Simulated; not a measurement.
# Electron–phonon scattering in LiSc in the Bh ordering

The plan: relax LiSc in the Bh ordering, check its phonons, and, if the lattice is stable, compute its Eliashberg function and ρ(T).

Main program and level: unnamed code; DFT PBE, scalar-relativistic, plane waves, PAW, in the first sound run; inputs show where later runs differ.

The structure was built from a prototype and need not be the compound's stable phase.

## 1. Starting point

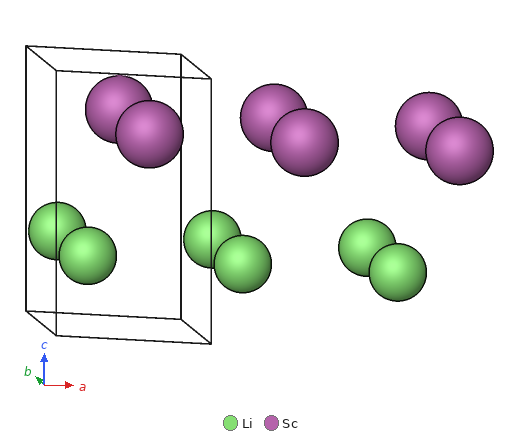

The cell as given, slightly off an axis (lithium green, scandium purple). 3×2×1 cells are drawn.

## 2. Relaxation

The structure is brought to rest under this functional.

Input file input.yaml:

```yaml
crystal:
  lattice:
    - [3.19871, 0.0, 0.0]
    - [-1.59935, 2.77016, 0.0]
    - [0.0, 0.0, 5.22349]
  atoms:
    - { symbol: Li, position: [0.33333333, 0.66666667, 0.25] }
    - { symbol: Sc, position: [0.66666667, 0.33333333, 0.75] }
kpoints:
  mp_grid: { grid: [12, 12, 6] }
hamiltonian:
  xc: pbe
scf:
  occupations: { method: gaussian, width: 0.1 }
output:
  forces: true
  stress: true
  eigenvalues: true
relax:
  adjacent_minimum: "off"
  f_tol: 0.005
  max_steps: 80
  cell: { stress_tol: 0.05 }
```

Run with:

```console
$ dft run input.yaml --threads 4 --pin off --max-ram 8192MiB --backend cpu --events-out ev --progress --plain --runs-dir out
```

Numbers of over 12 decimals in the logs are rounded to 6 here.

Log:

```text
Engine: dft, x86_64-unknown-linux-gnu
Pseudopotentials: kind: paw
Pseudopotential: Li, paw, valence charge 3, recommended cutoff 420 eV (normal), Li.paw
Pseudopotential: Sc, paw, valence charge 11, recommended cutoff 420 eV (normal), Sc.paw
Functional definition: PBE
  parameter kappa = 0.804
  parameter beta = 0.066725
  exchange = pbe_x(kappa = kappa, mu = beta*pi^2/3)
  correlation = pbe_c(beta = beta)
Crystal: 2 atoms, lattice volume = 46.285 Å³
Basis set: ecut = 420 eV, 917 PW (Γ), exchange–correlation on 48×48×72 points (8 copies of the dense FFT grid, shifted against one another)
Bands: 11, of which v1, the nominal top of the filled ones, is band 7 counted from 1 (6 counted from 0)
Symmetry: 12 space group operations
Space group: P-6m2 (ITA 187), of the structure as read, at distance tolerance 3.6e-5 Å
k-points: 76 of 864 (time reversal used)
Non-local potential: Li, projectors of the file, l = 0: 3, l = 1: 2, l = 2: 1
Non-local potential: Sc, projectors of the file, l = 0: 3, l = 1: 2, l = 2: 3, l = 3: 1
PAW form: soft (Blöchl's): semilocal exchange-correlation on the pseudo side does not see the compensation charge
PAW one-centre angular grid: Li, 110 points (default); XC on 64 Gauss nodes
PAW one-centre angular grid: Sc, 590 points (default); XC on 64 Gauss nodes
Initial density: superposition of atomic densities (neutral atoms: chi_scale 0, normalization atom), corrected by the library's trained network
Initial wavefunctions: pseudopotential atomic-orbital guess
Functional: x = pbe(κ = 0.804, μ = 0.219515), c = pbe(β = 0.066725)
SCF iter   1: F=—  HF=-2340.082891 eV  |F-HF|=—  |Δ(HF+E_count)|=         —  Δρ=4.26e-3  dr2=1.92e-2  ethr=1.77e-3  ⟨swp⟩=4.0  Hψ=4213  notcnv=0
preconditioner: auto → none  [metal: Δε(μ)=0.008 eV  Ē_g=2.881 eV  σ=0.100 eV  W_gap=0.04  n_scr=2 (ndim 8)  ℏωp=10.9 eV  f_vac=0.000  D(μ)=2.81/eV (n_scr^D=34)  sad-step TF]
SCF iter   2: F=—  HF=-2340.080496 eV  |F-HF|=—  |Δ(HF+E_count)|=   2.39e-3  Δρ=2.56e-3  dr2=9.23e-3  ethr=1.37e-4  ⟨swp⟩=1.0  Hψ=1444  notcnv=0
SCF iter   3: F=—  HF=-2340.079152 eV  |F-HF|=—  |Δ(HF+E_count)|=   1.34e-3  Δρ=5.54e-4  dr2=6.16e-4  ethr=6.60e-5  ⟨swp⟩=2.0  Hψ=993  notcnv=0
SCF iter   4: F=—  HF=-2340.079038 eV  |F-HF|=—  |Δ(HF+E_count)|=   1.14e-4  Δρ=8.38e-5  dr2=3.58e-6  ethr=4.40e-6  ⟨swp⟩=1.8  Hψ=932  notcnv=0
SCF iter   5: F=—  HF=-2340.079023 eV  |F-HF|=—  |Δ(HF+E_count)|=   1.49e-5  Δρ=1.45e-5  dr2=1.46e-7  ethr=2.55e-8  ⟨swp⟩=2.0  Hψ=971  notcnv=0
SCF iter   6: F=-2340.079023 eV  HF=-2340.079023 eV  |F-HF|=4.80e-10  |Δ(HF+E_count)|=   3.33e-9  Δρ=1.48e-6  dr2=6.51e-10  ethr=7.14e-10  ⟨swp⟩=4.1  Hψ=3074  notcnv=0
SCF 1 converged in 6 iterations: F = -2340.079023 eV  dr2 = 6.51e-10
  greatest PAW one-centre occupation: 1.000 electrons in one spin orbital (limit 2), on the Li atom at site 0 (counted from 0), in its partial waves of l = 0
relax step   1: F+E_penalty+E_count = -2340.07902307 eV  Δ(F+E_penalty+E_count) = +0.000e0 eV  max|allowed force component| = 1.012e-17 eV/Å  Δτ_max = 0.0000 Å  P = -0.666 GPa  Ω = 46.285 Å³  (6 SCF iters, dr2 threshold 1.00e-7 eV, accepted)
Crystal: 2 atoms, lattice volume = 45.365 Å³
Basis set: ecut = 420 eV, 881 PW (Γ), exchange–correlation on 48×48×72 points (8 copies of the dense FFT grid, shifted against one another)
Initial density: handed on by an earlier stage of this run
Initial wavefunctions: those handed on with the density
iter 1 solved again at ethr=3.22e-6 eV; its pass at ethr=3.10e-3 eV (dr2=4.50e-4 eV) is discarded
SCF iter   1: F=—  HF=-2340.084392 eV  |F-HF|=—  |Δ(HF+E_count)|=         —  Δρ=8.23e-4  dr2=5.49e-4  ethr=3.22e-6  ⟨swp⟩=1.5  Hψ=5458  notcnv=0
preconditioner: auto → none  [metal: Δε(μ)=0.010 eV  Ē_g=2.925 eV  σ=0.100 eV  W_gap=0.06  n_scr=2 (ndim 8)  ℏωp=11.0 eV  f_vac=0.000  D(μ)=2.77/eV (n_scr^D=34)]
SCF iter   2: F=—  HF=-2340.084328 eV  |F-HF|=—  |Δ(HF+E_count)|=   6.46e-5  Δρ=3.76e-4  dr2=6.21e-5  ethr=3.22e-6  ⟨swp⟩=1.9  Hψ=959  notcnv=0
SCF iter   3: F=—  HF=-2340.084315 eV  |F-HF|=—  |Δ(HF+E_count)|=   1.31e-5  Δρ=1.32e-4  dr2=1.00e-5  ethr=4.43e-7  ⟨swp⟩=1.1  Hψ=845  notcnv=0
iter 4 did not close the SCF: its close was put off for the readings that it lacked (scf_convergence_deferred on its scf_iter line)
SCF iter   4: F=-2340.084315 eV  HF=-2340.084315 eV  |F-HF|=4.99e-8  |Δ(HF+E_count)|=   3.58e-7  Δρ=2.26e-5  dr2=1.73e-7  ethr=7.15e-8  ⟨swp⟩=1.9  Hψ=941  notcnv=0
iter 5 did not close the SCF: its close was put off for the readings that it lacked (scf_convergence_deferred on its scf_iter line)
SCF iter   5: F=-2340.084315 eV  HF=-2340.084315 eV  |F-HF|=4.39e-10  |Δ(HF+E_count)|=   7.19e-8  Δρ=1.23e-6  dr2=8.19e-10  ethr=1.24e-9  ⟨swp⟩=2.2  Hψ=1036  notcnv=0
SCF iter   6: F=-2340.084315 eV  HF=-2340.084315 eV  |F-HF|=4.55e-12  |Δ(HF+E_count)|=  6.23e-11  Δρ=2.12e-7  dr2=1.21e-11  ethr=5.85e-12  ⟨swp⟩=1.2  Hψ=2457  notcnv=0
SCF 2 converged in 6 iterations: F = -2340.084315 eV  dr2 = 1.21e-11
relax step   2: F+E_penalty+E_count = -2340.08431520 eV  Δ(F+E_penalty+E_count) = -5.292e-3 eV  max|allowed force component| = 5.493e-18 eV/Å  Δτ_max = 0.0000 Å  P = -0.013 GPa  Ω = 45.365 Å³  energy of the carried Pulay correction = +7.499e-5 eV  (6 SCF iters, dr2 threshold 2.00e-7 eV, accepted)
Crystal: 2 atoms, lattice volume = 45.234 Å³
iter 1 solved again at ethr=4.51e-6 eV; its pass at ethr=3.10e-3 eV (dr2=6.31e-4 eV) is discarded
SCF iter   1: F=—  HF=-2340.085716 eV  |F-HF|=—  |Δ(HF+E_count)|=         —  Δρ=8.00e-4  dr2=7.67e-4  ethr=4.51e-6  ⟨swp⟩=2.0  Hψ=5631  notcnv=0
preconditioner: auto → none  [metal: Δε(μ)=0.029 eV  Ē_g=2.946 eV  σ=0.100 eV  W_gap=0.16  n_scr=2 (ndim 8)  ℏωp=11.0 eV  f_vac=0.000  D(μ)=2.44/eV (n_scr^D=22)]
SCF iter   2: F=—  HF=-2340.085606 eV  |F-HF|=—  |Δ(HF+E_count)|=   1.09e-4  Δρ=3.14e-4  dr2=6.09e-5  ethr=4.51e-6  ⟨swp⟩=2.0  Hψ=985  notcnv=0
SCF iter   3: F=—  HF=-2340.085604 eV  |F-HF|=—  |Δ(HF+E_count)|=   2.12e-6  Δρ=1.37e-4  dr2=8.00e-6  ethr=4.35e-7  ⟨swp⟩=1.9  Hψ=949  notcnv=0
SCF iter   4: F=—  HF=-2340.085605 eV  |F-HF|=—  |Δ(HF+E_count)|=   1.11e-6  Δρ=6.26e-5  dr2=1.60e-6  ethr=5.72e-8  ⟨swp⟩=1.0  Hψ=839  notcnv=0
iter 5 did not close the SCF: its close was put off for the readings that it lacked (scf_convergence_deferred on its scf_iter line)
SCF iter   5: F=-2340.085606 eV  HF=-2340.085606 eV  |F-HF|=7.95e-10  |Δ(HF+E_count)|=   2.21e-7  Δρ=1.32e-5  dr2=7.80e-8  ethr=1.14e-8  ⟨swp⟩=1.2  Hψ=859  notcnv=0
SCF iter   6: F=-2340.085606 eV  HF=-2340.085606 eV  |F-HF|=3.40e-10  |Δ(HF+E_count)|=   1.02e-8  Δρ=1.53e-6  dr2=1.36e-9  ethr=5.57e-10  ⟨swp⟩=2.0  Hψ=2517  notcnv=0
SCF 3 converged in 6 iterations: F = -2340.085606 eV  dr2 = 1.36e-9
relax step   3: F+E_penalty+E_count = -2340.08560572 eV  Δ(F+E_penalty+E_count) = -1.291e-3 eV  max|allowed force component| = 5.638e-18 eV/Å  Δτ_max = 0.0000 Å  P = +0.157 GPa  Ω = 45.234 Å³  energy of the carried Pulay correction = +8.124e-5 eV  (6 SCF iters, dr2 threshold 2.00e-7 eV, accepted)
[...]
relax step   4: F+E_penalty+E_count = -2340.08570123 eV  Δ(F+E_penalty+E_count) = -9.551e-5 eV  max|allowed force component| = 1.156e-17 eV/Å  Δτ_max = 0.0000 Å  P = +0.022 GPa  Ω = 45.437 Å³  energy of the carried Pulay correction = +6.311e-5 eV  (6 SCF iters, dr2 threshold 6.30e-8 eV, accepted)
Initial wavefunctions: pseudopotential atomic-orbital guess (no wavefunctions were taken with the density)
iter 1 solved again at ethr=5.98e-8 eV; its pass at ethr=3.10e-3 eV (dr2=8.37e-6 eV) is discarded
SCF iter   1: F=—  HF=-2340.085631 eV  |F-HF|=—  |Δ(HF+E_count)|=         —  Δρ=3.50e-5  dr2=5.55e-8  ethr=5.98e-8  ⟨swp⟩=2.4  Hψ=6070  notcnv=0
preconditioner: auto → none  [metal: Δε(μ)=0.031 eV  Ē_g=2.942 eV  σ=0.100 eV  W_gap=0.18  n_scr=2 (ndim 8)  ℏωp=11.0 eV  f_vac=0.000  D(μ)=2.42/eV (n_scr^D=22)]
SCF iter   2: F=—  HF=-2340.085636 eV  |F-HF|=—  |Δ(HF+E_count)|=   5.34e-6  Δρ=1.70e-5  dr2=1.21e-8  ethr=3.97e-10  ⟨swp⟩=2.0  Hψ=1312  notcnv=0
SCF iter   3: F=—  HF=-2340.085636 eV  |F-HF|=—  |Δ(HF+E_count)|=   2.22e-7  Δρ=1.71e-6  dr2=2.60e-10  ethr=8.64e-11  ⟨swp⟩=2.6  Hψ=1410  notcnv=0
iter 4 did not close the SCF: its close was put off for the readings that it lacked (scf_convergence_deferred on its scf_iter line)
SCF iter   4: F=-2340.085636 eV  HF=-2340.085636 eV  |F-HF|=3.73e-11  |Δ(HF+E_count)|=   2.06e-9  Δρ=2.76e-7  dr2=1.36e-11  ethr=1.86e-12  ⟨swp⟩=2.6  Hψ=1384  notcnv=0
iter 5 did not close the SCF: its close was put off for the readings that it lacked (scf_convergence_deferred on its scf_iter line)
SCF iter   5: F=-2340.085636 eV  HF=-2340.085636 eV  |F-HF|=5.91e-12  |Δ(HF+E_count)|=  4.00e-11  Δρ=6.90e-8  dr2=7.87e-12  ethr=1.00e-12  ⟨swp⟩=1.0  Hψ=836  notcnv=0
SCF iter   6: F=-2340.085636 eV  HF=-2340.085636 eV  |F-HF|=0.00e0  |Δ(HF+E_count)|=  4.55e-13  Δρ=1.42e-8  dr2=6.37e-14  ethr=1.00e-12  ⟨swp⟩=2.9  Hψ=2664  notcnv=0
SCF 5 converged in 6 iterations: F = -2340.085636 eV  dr2 = 6.37e-14
relax step   5: F+E_penalty+E_count = -2340.08563609 eV  Δ(F+E_penalty+E_count) = +6.514e-5 eV  max|allowed force component| = 1.171e-17 eV/Å  Δτ_max = 0.0000 Å  P = +0.022 GPa  Ω = 45.437 Å³  stress off target by 2.53e-2 GPa  SCF on the basis re-selected at this cell (its energy is not comparable with the rows above)  (6 SCF iters)
basis re-selected at this cell: Δ(F+E_penalty+E_count) = +6.514e-5 eV, ΔP = -0.000 GPa vs the last step (what re-selecting the basis moved, of the pressure what is left beyond the Pulay correction that the steps carried, after the strain that the cell walked since its last selection, with what the two solves' SCF thresholds leave and, on support functions, any second-order correction that the steps lacked; it is no m [...]
SCF converged after 6 iterations
Free energy (F): -2340.085636 eV
Harris-Foulkes:  -2340.085636 eV  (|F-HF|=0.00e0)
Internal energy: -2340.073554 eV  (E = F + TS)
E sigma→0 (E₀):  -2340.079595 eV
Entropy (-TS):   -0.012082 eV (-6.041 meV/atom)
Fermi energy:    5.417867 eV
--- Per-component energies (eV) ---
  E_band       = -290.021531
  E_kinetic    = 281.420981
  E_local      = -1206.797156  (includes V_loc(G=0)·N_el)
  E_nonlocal   = 50.872878
  E_hartree    = 427.466054
  E_xc         = -113.847972
  E_vxc        = -141.369310  (∫ρ·V_xc dr)
  E_paw        = -976.749873  (= ΣΔE_a)
  E_vpaw       = -129.081060  (= ΣTr[D̂ρ^β])
  E_aug_tail   = 0.000027  (compensation charges beyond the density's cutoff)
  E_ewald      = -802.438491
  E_smearing   = -0.012082  (= −TS)
  E_closure    = -0.000000  (closes the sum)
  Σ components = -2340.085636   (vs F -2340.085636, Δ=0.00e0)
--- Forces (eV/Å), atoms counted from 1 ---
  atom   1  Li    -0.00000000    -0.00000000     0.00000000
  atom   2  Sc    -0.00000000     0.00000000     0.00000000
  max |Σ_I F_I| component: 2.31e-17 eV/Å
--- Stress (GPa, compression-positive) ---
        0.020483      -0.000000       0.000000
       -0.000000       0.020483       0.000000
        0.000000       0.000000       0.025336
  P = ⅓ Tr σ = 0.0221 GPa (0.221 kbar)
--- Band table (eV; the first three rows and the last of 76) ---
  k-point 0: bands = [... 3 lower, -22.6442, -22.6442, 0.9122, 4.6120, 5.3315, 7.0103, 7.0103, 8.4909]
  k-point 1: bands = [... 3 lower, -22.6442, -22.6442, 1.0179, 4.1200, 5.6052, 7.0123, 7.0123, 8.4847]
  k-point 2: bands = [... 3 lower, -22.6442, -22.6442, 1.2868, 3.4061, 5.8408, 7.0163, 7.0163, 8.4722]
  k-point 75: bands = [... 3 lower, -22.9421, -22.8156, 5.4816, 5.6184, 5.7405, 6.0391, 7.5709, 7.8477]
--- Relaxed structure (4 steps of the walk, 4 accepted, 1 SCFs on fresh bases) ---
  F+E_penalty+E_count = -2340.08563609 eV   max|allowed force component| = 1.171e-17 eV/Å   (the final SCF, on the basis selected at the relaxed cell)
  cell:  # Å, volume = 45.4372 Å³
    - [3.141943, -2.8355230434491943e-6, 0.0]
    - [-1.570969, 2.721004, 0.0]
    - [0.0, 0.0, 5.314771]
  atoms:
    - { symbol: Li, position: [0.333333, 0.666667, 0.25] }
    - { symbol: Sc, position: [0.666667, 0.333333, 0.750000] }
```

It took 3.8 s on 4 threads of Intel Xeon Platinum 8488C (Sapphire Rapids), shared host; peak memory 0.46 GiB; 13 s of CPU time.

Step by step:

```csv
step,energy less that of the first step (eV),largest force component (eV/Å),pressure (GPa),volume (Å³)
1,0.0000,0.0000,-0.67,46.29
2,-0.0053,0.0000,-0.01,45.37
3,-0.0066,0.0000,0.16,45.23
4,-0.0067,0.0000,0.02,45.44
5*,-0.0066,0.0000,0.02,45.44
```

Relaxation steps marked * repeat the geometry before them on a plane-wave basis chosen anew for their cell, so energy and pressure can jump there.

Forces are held to the 12 operations that the run works with; a distortion that breaks them can't arise in this run.

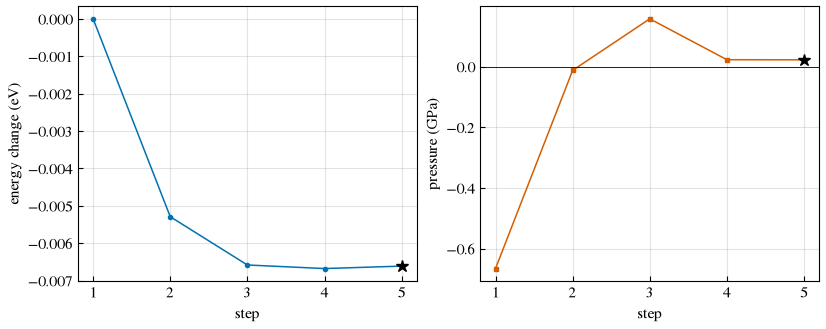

Energy and pressure along the relaxation. Stars mark steps on a basis chosen anew.

```
conventional cell, symmetrised  before  after  change
                         a (Å)   3.199  3.142  -1.8 %
                         b (Å)   3.199  3.142  -1.8 %
                         c (Å)   5.223  5.315  +1.7 %
              volume (Å³/atom)   23.14  22.72  -1.8 %
```

The relaxed structure:

```cif
data_structure
_symmetry_space_group_name_H-M 'P 1'
_symmetry_Int_Tables_number 1
_cell_length_a 3.1419
_cell_length_b 3.1419
_cell_length_c 5.3148
_cell_angle_alpha 90.000
_cell_angle_beta 90.000
_cell_angle_gamma 120.000
_cell_volume 45.44
loop_
_atom_site_label
_atom_site_type_symbol
_atom_site_fract_x
_atom_site_fract_y
_atom_site_fract_z
_atom_site_occupancy
Li1 Li 0.33333 0.66667 0.25000 1
Sc2 Sc 0.66667 0.33333 0.75000 1
```

This step gave:

| Quantity | Value |
| --- | --- |
| pressure | 0.02210 GPa |
| volume per atom | 22.72 Å³ |
| metallic on mesh | yes |
| gap on the k-mesh | 0 eV |

The largest force is now zero by symmetry and the largest stress component 0.025 GPa.

## 3. Tight relaxation

No force is left; the cell is relaxed once more with another smearing and tight thresholds.

input.yaml, the sections that differ from step 2:

```yaml
crystal:
  lattice:
    - [3.1419433416, -2.8355e-06, 0.0]
    - [-1.5709692151, 2.7210041688, 0.0]
    - [0.0, 0.0, 5.3147706681]
  atoms:
    - { symbol: Li, position: [0.3333333333, 0.6666666667, 0.25] }
    - { symbol: Sc, position: [0.6666666667, 0.3333333333, 0.75] }
scf:
  occupations: { method: methfessel_paxton, width: 0.2 }
relax:
  adjacent_minimum: "off"
  f_tol: 0.001
  max_steps: 60
  cell: { stress_tol: 0.01 }
# kpoints, hamiltonian, output: as in step 2
```

Log:

```text
[the first part of the log is left out]
  E_hartree    = 426.819262
  E_xc         = -113.846819
  E_vxc        = -141.367480  (∫ρ·V_xc dr)
  E_paw        = -976.744228  (= ΣΔE_a)
  E_vpaw       = -129.071449  (= ΣTr[D̂ρ^β])
  E_aug_tail   = 0.000027  (compensation charges beyond the density's cutoff)
  E_ewald      = -803.110240
  E_smearing   = 0.001286  (= −TS)
  E_closure    = -0.000000  (closes the sum)
  Σ components = -2340.078817   (vs F -2340.078817, Δ=0.00e0)
[...]
--- Stress (GPa, compression-positive) ---
        0.000946       0.000000      -0.000000
        0.000000       0.000946       0.000000
       -0.000000       0.000000       0.000001
  P = ⅓ Tr σ = 0.0006 GPa (0.006 kbar)
--- Band table (eV; the first three rows and the last of 76) ---
[...]
--- Relaxed structure (3 steps of the walk, 3 accepted, 1 SCFs on fresh bases) ---
[...]
cell:  # Å, volume = 45.4215 Å³
    - [3.144647, -2.837989048773205e-6, 0.0]
    - [-1.572321, 2.723346, 0.0]
    - [0.0, 0.0, 5.303799]
  atoms:
    - { symbol: Li, position: [0.333333, 0.666667, 0.25] }
    - { symbol: Sc, position: [0.666667, 0.333333, 0.750000] }
```

Wall time 2.9 s (4 threads); peak memory 0.47 GiB; 10 s of CPU time.

Step by step:

| step | energy less that of the first step (eV) | largest force component (eV/Å) | pressure (GPa) | volume (Å³) |
| --- | --- | --- | --- | --- |
| 1 | 0.0000 | 0.0000 | 0.00 | 45.44 |
| 2 | 0.0000 | 0.0000 | 0.00 | 45.43 |
| 3 | 0.0000 | 0.0000 | 0.00 | 45.42 |
| 4 | 0.0000 | 0.0000 | 0.00 | 45.42 |

The log counts 1 steps on a newly chosen plane-wave basis, not all of them marked here; energy and pressure can jump at such steps.

```
conventional cell, symmetrised  before  after  change
                         a (Å)   3.142  3.145  +0.1 %
                         b (Å)   3.142  3.145  +0.1 %
                         c (Å)   5.315  5.304  -0.2 %
              volume (Å³/atom)   22.72  22.71  -0.0 %
```

Final coordinates:

```
Li Sc
1.0
     3.14465    0.00000    0.00000
    -1.57232    2.72335    0.00000
     0.00000    0.00000    5.30380
Li Sc
1 1
Cartesian
  0.0000 1.8156 1.3259
  1.5723 0.9078 3.9778
```

This step gave:

- pressure: 6.31e-4 GPa
- volume per atom: 22.71 Å³

The largest force is now zero by symmetry and the largest stress component 9.5e-4 GPa, small enough for phonons.

(Continued in part 2 of 5.)

[Logs are printed without paths, hosts, clocks, repeated set-up lines and the standing remarks that a program may print on its own settings, such as how far it seeks lower states.]

[Hosts, paths, dates, database ids (printed as entryN), source tags and the programs' standing remarks are cut or masked in the printed files.]
